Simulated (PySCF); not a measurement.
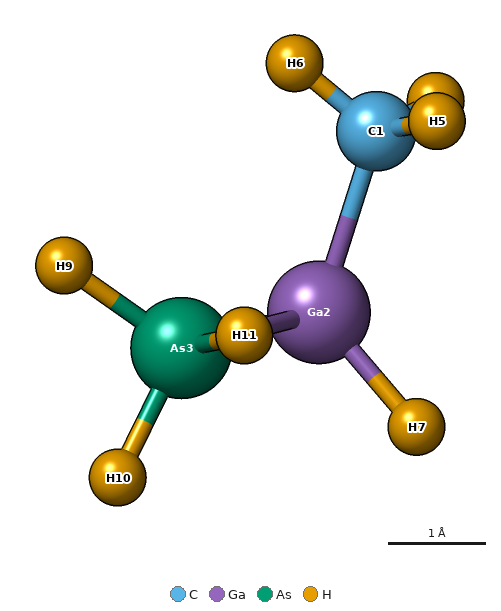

The input geometry (ball-and-stick view, seen at a tilt; atoms are numbered from 1 in the order of the input). Sticks mark near contacts.

Run report: CH8AsGa, core-level calculation

The run: core-level calculation of CH8AsGa. Method and program: delta-SCF UKS B3LYP, pcX-2 on the ionised atom, pcseg-1 elsewhere, spin-free X2C (PySCF 2.14.0).

Figures and captions count atoms from 1; the log counts them from 0 in places.

## The input
```
{"job": {"kind": "xps", "xc": "B3LYP"}, "charge": 0, "multiplicity": 1}
C     -1.788775     0.511908     0.082844
Ga    -0.577764    -0.969619    -0.441655
As     1.781115     0.126800     0.181765
H     -2.830620     0.209348    -0.115128
H     -1.600311     1.426154    -0.500831
H     -1.716385     0.755784     1.153730
H     -0.223163    -1.175434    -1.969827
H     -0.393132    -2.203406     0.532481
H      2.101267     0.535659     1.603223
H      3.051050    -0.655557    -0.067442
H      2.235493     1.413100    -0.474771
```

The first line tells a small driver script what to run in PySCF; the rest is the geometry in Å.

Launched with:
```bash
OMP_NUM_THREADS=1 python <driver script> task.json out
```

## Output
```
ground state, core basis on atom 0 (C), 139 functions
  cycle   1  E = -4237.89783916  |g| = 4.06e-01
  cycle   2  E = -4237.86482719  |g| = 5.33e-01
  cycle   3  E = -4237.94356781  |g| = 4.12e-02
  cycle   4  E = -4237.94414709  |g| = 9.68e-03
  cycle   5  E = -4237.94418820  |g| = 2.36e-03
  cycle   6  E = -4237.94418622  |g| = 3.44e-04
  E(ground) = -4237.95007133 Eh
hole in C 1s of atom 0
  cycle   1  E = -4226.73423581  |g| = 1.51e+00
  cycle   2  E = -4226.25117782  |g| = 1.71e+00
  cycle   3  E = -4227.28172613  |g| = 2.40e-01
  cycle   4  E = -4227.30521495  |g| = 3.46e-02
  cycle   5  E = -4227.30581936  |g| = 7.72e-03
  cycle   6  E = -4227.30586213  |g| = 2.41e-03
  cycle   7  E = -4227.30586620  |g| = 8.04e-04
  cycle   8  E = -4227.30586752  |g| = 3.03e-04
  E(ion) = -4227.31171743 Eh   <S^2> = 0.7604   hole on atom = 1.000   binding energy = 289.484 eV
```

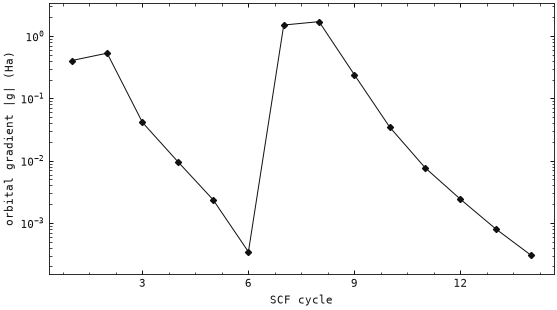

Convergence of the self-consistent field: orbital gradient |g| against the SCF cycle. All cycles printed in the log are drawn one after another.

## Results in brief

- outcome: converged
- hardware: 1 CPU thread, shared host
- wall time: 8.1 s
- peak memory: 0.44 GiB

Hardware used: one thread of Arm Neoverse V1. The machine was shared with other jobs.
